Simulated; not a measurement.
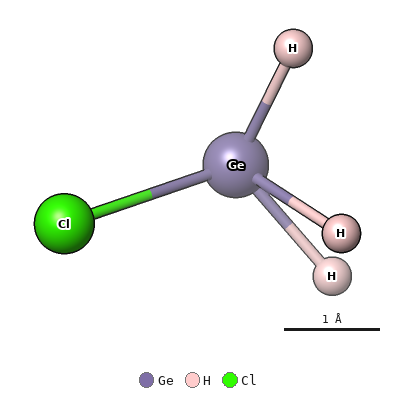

*The input geometry (ball-and-stick view, seen at a tilt). Sticks mark near contacts.*

Bond lengths as drawn: Cl–Ge 2.18 Å and Ge–H 1.54 to 1.73 Å.

**Run report: GeH3Cl, molecular dynamics (part 1 of 3)**

System: GeH3Cl.
Method: RKS PBE0/def2-SVP.

It belongs to a series of runs on one base structure; here: dynamics from the highest image of the converged band.

### The input
```yaml
crystal:
  periodic: [false, false, false]
  atoms:
    - { symbol: Ge, position_ang: [0.293781, 0.039013, -0.468392] }
    - { symbol: H, position_ang: [0.559081, 0.088518, 1.242712] }
    - { symbol: H, position_ang: [1.577756, -0.096773, 0.401418] }
    - { symbol: H, position_ang: [-0.591843, 1.216501, -0.032627] }
    - { symbol: Cl, position_ang: [-0.878472, -1.79396, -0.463513] }
basis:
  gaussian: { orbitals: def2-SVP }
hamiltonian:
  xc: pbe0
md:
  timestep: 0.5
  n_steps: 200
  ensemble: nve
  temperature: 300.0
  initial_velocities: maxwell_boltzmann
  seed: 11718
```

Hardware: 1 thread of Arm Neoverse V1, 24 GiB of memory available, shared host.

Command:
```bash
dft run input.yaml --threads 1 --pin off --max-ram 2048MiB --backend cpu --events-out ev --progress --plain --runs-dir out
```

### Log
```
Engine: dft, aarch64-unknown-linux-gnu
Functional definition: PBE0
  parameter a = 0.25
  parameter kappa = 0.804
  parameter beta = 0.06672455060314922
  exchange = (1 - a)*pbe_x(kappa = kappa, mu = beta*pi^2/3) + a*exact_x
  correlation = pbe_c(beta = beta)
680 factors; integrals over basis functions are off by at most 3.3e-4 eV
mean field evaluation 1: about -69065.3500 eV, gradient 1.5e1 eV
mean field evaluation 2: about -69065.2357 eV, gradient 1.6e1 eV
mean field evaluation 4: about -69065.7390 eV, gradient 4.2e-1 eV
mean field evaluation 8: about -69065.7421 eV, gradient 2.3e-2 eV
mean field -69065.74214274 eV, -2538.1192093043 hartree, gradient 6.5e-5 eV, S^2 0.000000; 0 other end points of the search recorded, 0 dependent functions left out
the calculation of the forces begins
reference -69065.74216276 eV, -2538.1192100400 hartree; 26, 26 occupied and 39, 39 virtual orbitals, 680 factors
md step     0: t =     0.00 fs  T =   300.0 K  F+E_penalty+E_count = -69065.74214274 eV  E_kin = 0.116334 eV  conserved = -69065.62580874 eV  (23 SCF iters)
these checks for a lower state are left out or cut short: starts, cluster_reference, orbital_swaps, neighbouring_geometries, increment
680 factors; integrals over basis functions are off by at most 3.5e-4 eV
mean field evaluation 16: about -69065.7385 eV, gradient 1.6e-3 eV
mean field -69065.74084760 eV, -2538.1191617086 hartree, gradient 2.6e-5 eV, S^2 0.000000; 0 other end points of the search recorded, 0 dependent functions left out
the calculation of the forces begins
reference -69065.74086762 eV, -2538.1191624444 hartree; 26, 26 occupied and 39, 39 virtual orbitals, 680 factors
md step     1: t =     0.50 fs  T =   296.7 K  F+E_penalty+E_count = -69065.74084760 eV  E_kin = 0.115062 eV  conserved = -69065.62578531 eV  (24 SCF iters)
[... from here on the SCF iterations and repeated set-up lines of each step are left out, up to the last step ...]
md step     2: t =     1.00 fs  T =   287.3 K  F+E_penalty+E_count = -69065.73715518 eV  E_kin = 0.111419 eV  conserved = -69065.62573630 eV  (24 SCF iters)
md step     3: t =     1.50 fs  T =   273.7 K  F+E_penalty+E_count = -69065.73181409 eV  E_kin = 0.106142 eV  conserved = -69065.62567171 eV  (23 SCF iters)
md step     4: t =     2.00 fs  T =   258.5 K  F+E_penalty+E_count = -69065.72583373 eV  E_kin = 0.100232 eV  conserved = -69065.62560124 eV  (24 SCF iters)
md step     5: t =     2.50 fs  T =   244.5 K  F+E_penalty+E_count = -69065.72033215 eV  E_kin = 0.094798 eV  conserved = -69065.62553447 eV  (24 SCF iters)
md step     6: t =     3.00 fs  T =   234.5 K  F+E_penalty+E_count = -69065.71639648 eV  E_kin = 0.090921 eV  conserved = -69065.62547533 eV  (24 SCF iters)
md step     7: t =     3.50 fs  T =   230.9 K  F+E_penalty+E_count = -69065.71498408 eV  E_kin = 0.089554 eV  conserved = -69065.62543001 eV  (24 SCF iters)
md step     8: t =     4.00 fs  T =   235.8 K  F+E_penalty+E_count = -69065.71684031 eV  E_kin = 0.091439 eV  conserved = -69065.62540105 eV  (24 SCF iters)
md step     9: t =     4.50 fs  T =   250.3 K  F+E_penalty+E_count = -69065.72245364 eV  E_kin = 0.097064 eV  conserved = -69065.62538965 eV  (24 SCF iters)
md step    10: t =     5.00 fs  T =   275.0 K  F+E_penalty+E_count = -69065.73203455 eV  E_kin = 0.106639 eV  conserved = -69065.62539577 eV  (24 SCF iters)
md step    11: t =     5.50 fs  T =   309.7 K  F+E_penalty+E_count = -69065.74551735 eV  E_kin = 0.120101 eV  conserved = -69065.62541628 eV  (24 SCF iters)
md step    12: t =     6.00 fs  T =   353.7 K  F+E_penalty+E_count = -69065.76259416 eV  E_kin = 0.137144 eV  conserved = -69065.62545033 eV  (23 SCF iters)
md step    13: t =     6.50 fs  T =   405.6 K  F+E_penalty+E_count = -69065.78276331 eV  E_kin = 0.157272 eV  conserved = -69065.62549144 eV  (23 SCF iters)
md step    14: t =     7.00 fs  T =   463.9 K  F+E_penalty+E_count = -69065.80542092 eV  E_kin = 0.179889 eV  conserved = -69065.62553223 eV  (23 SCF iters)
md step    15: t =     7.50 fs  T =   527.1 K  F+E_penalty+E_count = -69065.82997975 eV  E_kin = 0.204417 eV  conserved = -69065.62556314 eV  (23 SCF iters)
md step    16: t =     8.00 fs  T =   594.3 K  F+E_penalty+E_count = -69065.85601976 eV  E_kin = 0.230447 eV  conserved = -69065.62557325 eV  (23 SCF iters)
md step    17: t =     8.50 fs  T =   665.1 K  F+E_penalty+E_count = -69065.88345626 eV  E_kin = 0.257904 eV  conserved = -69065.62555233 eV  (23 SCF iters)
md step    18: t =     9.00 fs  T =   740.6 K  F+E_penalty+E_count = -69065.91269633 eV  E_kin = 0.287203 eV  conserved = -69065.62549321 eV  (23 SCF iters)
md step    19: t =     9.50 fs  T =   823.5 K  F+E_penalty+E_count = -69065.94474135 eV  E_kin = 0.319345 eV  conserved = -69065.62539624 eV  (25 SCF iters)
md step    20: t =    10.00 fs  T =   917.8 K  F+E_penalty+E_count = -69065.98117812 eV  E_kin = 0.355907 eV  conserved = -69065.62527093 eV  (23 SCF iters)
md step    21: t =    10.50 fs  T =  1028.6 K  F+E_penalty+E_count = -69066.02402197 eV  E_kin = 0.398883 eV  conserved = -69065.62513870 eV  (23 SCF iters)
md step    22: t =    11.00 fs  T =  1161.4 K  F+E_penalty+E_count = -69066.07539817 eV  E_kin = 0.450370 eV  conserved = -69065.62502856 eV  (23 SCF iters)
md step    23: t =    11.50 fs  T =  1320.7 K  F+E_penalty+E_count = -69066.13711666 eV  E_kin = 0.512147 eV  conserved = -69065.62497005 eV  (23 SCF iters)
md step    24: t =    12.00 fs  T =  1509.3 K  F+E_penalty+E_count = -69066.21024676 eV  E_kin = 0.585262 eV  conserved = -69065.62498499 eV  (24 SCF iters)
md step    25: t =    12.50 fs  T =  1727.1 K  F+E_penalty+E_count = -69066.29482009 eV  E_kin = 0.669741 eV  conserved = -69065.62507916 eV  (24 SCF iters)
md step    26: t =    13.00 fs  T =  1971.5 K  F+E_penalty+E_count = -69066.38976409 eV  E_kin = 0.764522 eV  conserved = -69065.62524255 eV  (24 SCF iters)
md step    27: t =    13.50 fs  T =  2237.4 K  F+E_penalty+E_count = -69066.49307461 eV  E_kin = 0.867622 eV  conserved = -69065.62545286 eV  (24 SCF iters)
md step    28: t =    14.00 fs  T =  2518.1 K  F+E_penalty+E_count = -69066.60215562 eV  E_kin = 0.976470 eV  conserved = -69065.62568529 eV  (24 SCF iters)
md step    29: t =    14.50 fs  T =  2806.4 K  F+E_penalty+E_count = -69066.71418914 eV  E_kin = 1.088268 eV  conserved = -69065.62592066 eV  (23 SCF iters)
md step    30: t =    15.00 fs  T =  3095.2 K  F+E_penalty+E_count = -69066.82642046 eV  E_kin = 1.200272 eV  conserved = -69065.62614807 eV  (23 SCF iters)
md step    31: t =    15.50 fs  T =  3378.1 K  F+E_penalty+E_count = -69066.93631266 eV  E_kin = 1.309950 eV  conserved = -69065.62636265 eV  (22 SCF iters)
md step    32: t =    16.00 fs  T =  3649.1 K  F+E_penalty+E_count = -69067.04159462 eV  E_kin = 1.415030 eV  conserved = -69065.62656419 eV  (23 SCF iters)
md step    33: t =    16.50 fs  T =  3903.0 K  F+E_penalty+E_count = -69067.14025382 eV  E_kin = 1.513503 eV  conserved = -69065.62675040 eV  (23 SCF iters)
md step    34: t =    17.00 fs  T =  4135.4 K  F+E_penalty+E_count = -69067.23054482 eV  E_kin = 1.603631 eV  conserved = -69065.62691337 eV  (22 SCF iters)
md step    35: t =    17.50 fs  T =  4342.7 K  F+E_penalty+E_count = -69067.31104537 eV  E_kin = 1.683999 eV  conserved = -69065.62704678 eV  (22 SCF iters)
md step    36: t =    18.00 fs  T =  4522.1 K  F+E_penalty+E_count = -69067.38073475 eV  E_kin = 1.753592 eV  conserved = -69065.62714313 eV  (21 SCF iters)
md step    37: t =    18.50 fs  T =  4672.5 K  F+E_penalty+E_count = -69067.43908358 eV  E_kin = 1.811885 eV  conserved = -69065.62719829 eV  (22 SCF iters)
md step    38: t =    19.00 fs  T =  4793.7 K  F+E_penalty+E_count = -69067.48610333 eV  E_kin = 1.858890 eV  conserved = -69065.62721363 eV  (21 SCF iters)
md step    39: t =    19.50 fs  T =  4887.1 K  F+E_penalty+E_count = -69067.52232438 eV  E_kin = 1.895130 eV  conserved = -69065.62719396 eV  (21 SCF iters)
md step    40: t =    20.00 fs  T =  4955.2 K  F+E_penalty+E_count = -69067.54869312 eV  E_kin = 1.921540 eV  conserved = -69065.62715360 eV  (22 SCF iters)
md step    41: t =    20.50 fs  T =  5000.9 K  F+E_penalty+E_count = -69067.56637214 eV  E_kin = 1.939264 eV  conserved = -69065.62710807 eV  (23 SCF iters)
md step    42: t =    21.00 fs  T =  5027.1 K  F+E_penalty+E_count = -69067.57649926 eV  E_kin = 1.949425 eV  conserved = -69065.62707439 eV  (25 SCF iters)
md step    43: t =    21.50 fs  T =  5036.0 K  F+E_penalty+E_count = -69067.57993490 eV  E_kin = 1.952868 eV  conserved = -69065.62706667 eV  (25 SCF iters)
md step    44: t =    22.00 fs  T =  5028.5 K  F+E_penalty+E_count = -69067.57705256 eV  E_kin = 1.949959 eV  conserved = -69065.62709368 eV  (24 SCF iters)
md step    45: t =    22.50 fs  T =  5004.0 K  F+E_penalty+E_count = -69067.56761585 eV  E_kin = 1.940459 eV  conserved = -69065.62715642 eV  (27 SCF iters)
md step    46: t =    23.00 fs  T =  4960.3 K  F+E_penalty+E_count = -69067.55077046 eV  E_kin = 1.923521 eV  conserved = -69065.62724955 eV  (27 SCF iters)
md step    47: t =    23.50 fs  T =  4894.0 K  F+E_penalty+E_count = -69067.52514403 eV  E_kin = 1.897783 eV  conserved = -69065.62736132 eV  (27 SCF iters)
md step    48: t =    24.00 fs  T =  4800.6 K  F+E_penalty+E_count = -69067.48904125 eV  E_kin = 1.861566 eV  conserved = -69065.62747546 eV  (28 SCF iters)
md step    49: t =    24.50 fs  T =  4675.7 K  F+E_penalty+E_count = -69067.44070401 eV  E_kin = 1.813130 eV  conserved = -69065.62757413 eV  (27 SCF iters)
md step    50: t =    25.00 fs  T =  4515.3 K  F+E_penalty+E_count = -69067.37860028 eV  E_kin = 1.750962 eV  conserved = -69065.62763842 eV  (28 SCF iters)
md step    51: t =    25.50 fs  T =  4317.1 K  F+E_penalty+E_count = -69067.30172514 eV  E_kin = 1.674075 eV  conserved = -69065.62765016 eV  (28 SCF iters)
md step    52: t =    26.00 fs  T =  4080.4 K  F+E_penalty+E_count = -69067.20989365 eV  E_kin = 1.582301 eV  conserved = -69065.62759256 eV  (28 SCF iters)
md step    53: t =    26.50 fs  T =  3807.7 K  F+E_penalty+E_count = -69067.10400410 eV  E_kin = 1.476553 eV  conserved = -69065.62745113 eV  (27 SCF iters)
md step    54: t =    27.00 fs  T =  3504.7 K  F+E_penalty+E_count = -69066.98626195 eV  E_kin = 1.359045 eV  conserved = -69065.62721681 eV  (27 SCF iters)
md step    55: t =    27.50 fs  T =  3180.8 K  F+E_penalty+E_count = -69066.86033574 eV  E_kin = 1.233450 eV  conserved = -69065.62688526 eV  (27 SCF iters)
md step    56: t =    28.00 fs  T =  2849.4 K  F+E_penalty+E_count = -69066.73139857 eV  E_kin = 1.104932 eV  conserved = -69065.62646686 eV  (27 SCF iters)
md step    57: t =    28.50 fs  T =  2527.2 K  F+E_penalty+E_count = -69066.60596778 eV  E_kin = 0.979982 eV  conserved = -69065.62598558 eV  (27 SCF iters)
md step    58: t =    29.00 fs  T =  2233.3 K  F+E_penalty+E_count = -69066.49151098 eV  E_kin = 0.866025 eV  conserved = -69065.62548629 eV  (27 SCF iters)
md step    59: t =    29.50 fs  T =  1987.6 K  F+E_penalty+E_count = -69066.39577419 eV  E_kin = 0.770749 eV  conserved = -69065.62502473 eV  (24 SCF iters)
md step    60: t =    30.00 fs  T =  1808.4 K  F+E_penalty+E_count = -69066.32591182 eV  E_kin = 0.701249 eV  conserved = -69065.62466268 eV  (28 SCF iters)
md step    61: t =    30.50 fs  T =  1709.9 K  F+E_penalty+E_count = -69066.28753839 eV  E_kin = 0.663084 eV  conserved = -69065.62445426 eV  (27 SCF iters)
md step    62: t =    31.00 fs  T =  1700.6 K  F+E_penalty+E_count = -69066.28388822 eV  E_kin = 0.659453 eV  conserved = -69065.62443488 eV  (27 SCF iters)
md step    63: t =    31.50 fs  T =  1781.0 K  F+E_penalty+E_count = -69066.31526397 eV  E_kin = 0.690653 eV  conserved = -69065.62461078 eV  (27 SCF iters)
md step    64: t =    32.00 fs  T =  1944.3 K  F+E_penalty+E_count = -69066.37892310 eV  E_kin = 0.753966 eV  conserved = -69065.62495760 eV  (27 SCF iters)
md step    65: t =    32.50 fs  T =  2176.5 K  F+E_penalty+E_count = -69066.46944101 eV  E_kin = 0.844017 eV  conserved = -69065.62542410 eV  (27 SCF iters)
md step    66: t =    33.00 fs  T =  2459.0 K  F+E_penalty+E_count = -69066.57948006 eV  E_kin = 0.953536 eV  conserved = -69065.62594388 eV  (28 SCF iters)
md step    67: t =    33.50 fs  T =  2770.5 K  F+E_penalty+E_count = -69066.70079366 eV  E_kin = 1.074343 eV  conserved = -69065.62645062 eV  (28 SCF iters)
md step    68: t =    34.00 fs  T =  3090.3 K  F+E_penalty+E_count = -69066.82523808 eV  E_kin = 1.198347 eV  conserved = -69065.62689117 eV  (28 SCF iters)
md step    69: t =    34.50 fs  T =  3399.7 K  F+E_penalty+E_count = -69066.94558060 eV  E_kin = 1.318341 eV  conserved = -69065.62723934 eV  (24 SCF iters)
md step    70: t =    35.00 fs  T =  3683.7 K  F+E_penalty+E_count = -69067.05595827 eV  E_kin = 1.428469 eV  conserved = -69065.62748965 eV  (24 SCF iters)
md step    71: t =    35.50 fs  T =  3931.0 K  F+E_penalty+E_count = -69067.15201411 eV  E_kin = 1.524363 eV  conserved = -69065.62765117 eV  (24 SCF iters)
md step    72: t =    36.00 fs  T =  4134.0 K  F+E_penalty+E_count = -69067.23081064 eV  E_kin = 1.603073 eV  conserved = -69065.62773750 eV  (24 SCF iters)
md step    73: t =    36.50 fs  T =  4288.3 K  F+E_penalty+E_count = -69067.29066617 eV  E_kin = 1.662907 eV  conserved = -69065.62775897 eV  (24 SCF iters)
md step    74: t =    37.00 fs  T =  4392.4 K  F+E_penalty+E_count = -69067.33101042 eV  E_kin = 1.703288 eV  conserved = -69065.62772245 eV  (24 SCF iters)
md step    75: t =    37.50 fs  T =  4447.5 K  F+E_penalty+E_count = -69067.35226959 eV  E_kin = 1.724636 eV  conserved = -69065.62763380 eV  (25 SCF iters)
md step    76: t =    38.00 fs  T =  4456.8 K  F+E_penalty+E_count = -69067.35575033 eV  E_kin = 1.728248 eV  conserved = -69065.62750220 eV  (25 SCF iters)
md step    77: t =    38.50 fs  T =  4425.6 K  F+E_penalty+E_count = -69067.34348185 eV  E_kin = 1.716143 eV  conserved = -69065.62733884 eV  (25 SCF iters)
md step    78: t =    39.00 fs  T =  4360.4 K  F+E_penalty+E_count = -69067.31801565 eV  E_kin = 1.690858 eV  conserved = -69065.62715774 eV  (23 SCF iters)
md step    79: t =    39.50 fs  T =  4268.4 K  F+E_penalty+E_count = -69067.28219147 eV  E_kin = 1.655217 eV  conserved = -69065.62697461 eV  (25 SCF iters)
md step    80: t =    40.00 fs  T =  4157.2 K  F+E_penalty+E_count = -69067.23888637 eV  E_kin = 1.612084 eV  conserved = -69065.62680271 eV  (25 SCF iters)
md step    81: t =    40.50 fs  T =  4033.5 K  F+E_penalty+E_count = -69067.19077675 eV  E_kin = 1.564121 eV  conserved = -69065.62665596 eV  (25 SCF iters)
md step    82: t =    41.00 fs  T =  3903.2 K  F+E_penalty+E_count = -69067.14012290 eV  E_kin = 1.513579 eV  conserved = -69065.62654398 eV  (25 SCF iters)
md step    83: t =    41.50 fs  T =  3770.5 K  F+E_penalty+E_count = -69067.08860860 eV  E_kin = 1.462135 eV  conserved = -69065.62647402 eV  (25 SCF iters)
md step    84: t =    42.00 fs  T =  3638.1 K  F+E_penalty+E_count = -69067.03723430 eV  E_kin = 1.410786 eV  conserved = -69065.62644784 eV  (25 SCF iters)
md step    85: t =    42.50 fs  T =  3506.7 K  F+E_penalty+E_count = -69066.98628406 eV  E_kin = 1.359820 eV  conserved = -69065.62646452 eV  (25 SCF iters)
md step    86: t =    43.00 fs  T =  3375.2 K  F+E_penalty+E_count = -69066.93535750 eV  E_kin = 1.308843 eV  conserved = -69065.62651461 eV  (25 SCF iters)
md step    87: t =    43.50 fs  T =  3241.3 K  F+E_penalty+E_count = -69066.88348965 eV  E_kin = 1.256903 eV  conserved = -69065.62658700 eV  (25 SCF iters)
md step    88: t =    44.00 fs  T =  3101.4 K  F+E_penalty+E_count = -69066.82933786 eV  E_kin = 1.202672 eV  conserved = -69065.62666566 eV  (25 SCF iters)
md step    89: t =    44.50 fs  T =  2952.0 K  F+E_penalty+E_count = -69066.77144293 eV  E_kin = 1.144713 eV  conserved = -69065.62672955 eV  (25 SCF iters)
md step    90: t =    45.00 fs  T =  2789.7 K  F+E_penalty+E_count = -69066.70855322 eV  E_kin = 1.081795 eV  conserved = -69065.62675800 eV  (25 SCF iters)
```

The PBE0/def2-SVP dynamics run behind this (5 atoms in its input) took 5.9 min on one thread of Arm Neoverse V1. The machine was shared, and the program was a development build.
